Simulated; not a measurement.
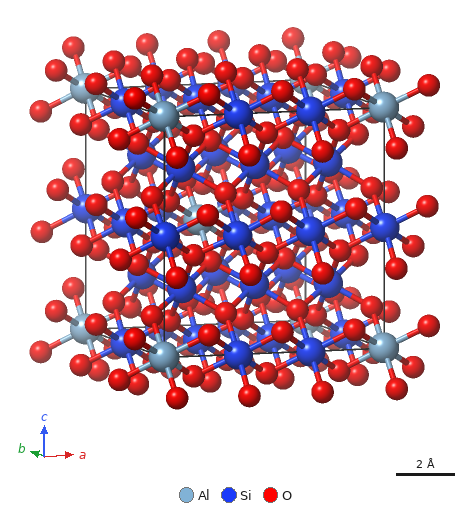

Starting structure of a defect cell of composition Al2Si22O48. The picture is a ball-and-stick view of the cell of the calculation, reduced to other axes, seen slightly off an axis. Lengths and directions refer to the drawn axes.

Method: DFT, PBEsol, PAW, plane waves.

Settings: plane-wave cutoff 420 eV; k-point mesh 1 × 1 × 1; mesh shifted by (0.25, 0.25, 0.25); collinear spin; atoms relaxed in a fixed cell; force threshold 0.03 eV/Å; at most 80 steps.

```xyz
72
Lattice="8.3887 0.0000 0.0000 0.0000 8.3887 0.0000 0.0000 0.0000 8.0356" Properties=species:S:1:pos:R:3 pbc="T T T"
Al    8.3854    0.0184    8.0208
Al    4.1817    4.2050    2.6855
Si    8.3663    8.3708    2.6974
Si    8.3824    8.3683    5.3496
Si    8.3759    4.2098    0.0221
Si    8.3627    4.1458    2.6698
Si    0.0287    4.1830    5.3534
Si    4.1762    0.0043    8.0273
Si    4.2011    0.0272    2.6497
Si    4.1940    8.3710    5.3366
Si    4.1829    4.2031    0.0240
Si    4.1981    4.2316    5.3720
Si    2.0870    2.1054    1.3518
Si    2.1234    2.1412    4.0246
Si    2.0672    2.0780    6.7021
Si    2.0929    6.3150    1.3114
Si    2.0768    6.3276    4.0214
Si    2.0934    6.2996    6.6955
Si    6.2652    2.1060    1.3319
Si    6.3014    2.1139    4.0279
Si    6.2993    2.0988    6.6745
Si    6.2789    6.2841    1.3263
Si    6.3201    6.2825    4.0105
Si    6.2953    6.2650    6.6773
O     1.3257    1.2834    8.0355
O     1.2608    1.2945    2.6747
O     1.3200    1.2886    5.3188
O     1.3077    5.4367    8.0326
O     1.2852    5.4754    2.6736
O     1.2842    5.4722    5.3537
O     5.4740    1.2882    0.0270
O     5.4588    1.2711    2.7110
O     5.4532    1.2931    5.3509
O     5.4323    5.4959    8.0030
O     5.4858    5.4750    2.6440
O     5.4781    5.4694    5.3803
O     2.8864    2.8995    0.0109
O     2.8984    2.9058    2.6784
O     2.9041    2.9027    5.3832
O     2.9221    7.1204    0.0308
O     2.9374    7.1058    2.6819
O     2.9177    7.1073    5.3453
O     7.1140    2.9255    0.0132
O     7.0864    2.9233    2.7071
O     7.0862    2.8705    5.3459
O     7.1008    7.1180    0.0212
O     7.0905    7.0899    2.6642
O     7.1266    7.1154    5.3515
O     0.7931    3.4167    1.3405
O     0.8149    3.3899    4.0495
O     0.7982    3.3641    6.7039
O     0.8219    7.5834    1.3481
O     0.8078    7.5808    4.0223
O     0.8317    7.5630    6.6730
O     5.0275    3.3838    1.3329
O     4.9921    3.3831    4.0466
O     5.0160    3.3688    6.7279
O     5.0319    7.5891    1.3405
O     5.0153    7.5636    4.0157
O     5.0057    7.5926    6.6956
O     3.4017    0.8295    1.3538
O     3.3600    0.7971    4.0163
O     3.3801    0.8101    6.6921
O     3.3850    5.0036    1.3220
O     3.3519    5.0028    4.0049
O     3.3650    4.9837    6.6991
O     7.5756    0.8180    1.3544
O     7.5561    0.8209    4.0316
O     7.5922    0.7893    6.6764
O     7.6178    4.9899    1.3199
O     7.5805    5.0190    3.9988
O     7.5632    5.0141    6.7264
```

What does the optimiser find from here?

Answer. O65 moves most: 0.087 Å along [3 0 1]. Largest moves by element: O 0.087 Å, Si 0.062 Å, Al 0.025 Å. The lattice vectors keep their values. Among the contacts that change: Al1–O69 1.741 → 1.842 Å, Al2–O65 1.751 → 1.842 Å, Si24–O46 1.811 → 1.729 Å, Si17–O65 1.839 → 1.760 Å. Bond angles that change, for instance: Si12–O65–Si17 129.3° → 135.0°, O52–Si3–O67 81.1° → 86.7°, O56–Si12–O65 81.1° → 86.1°. After 3 geometry steps the energy has fallen by 1.624 eV per cell of the calculation. Largest force component: 2.4 eV/Å at the start, 0.014 eV/Å at the end. The program noted that the starting moments weren't kept. Cost: 3.3 s on 1 × NVIDIA GB200 with 8 threads of Arm Neoverse-V2, peak memory 1.8 GiB.

The end point in the same view:

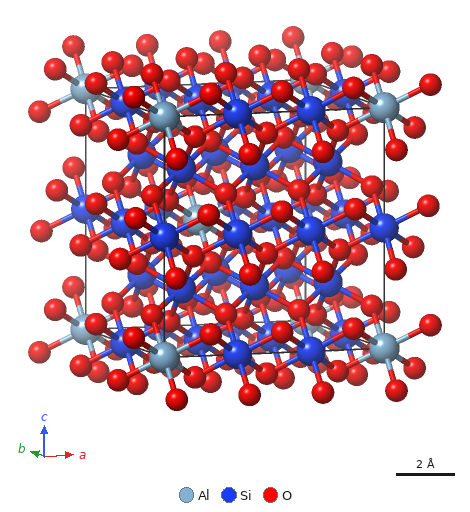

Limits of the set-up: the periodic images lie only 8.0 Å apart, so the values are limited by the cell's size.
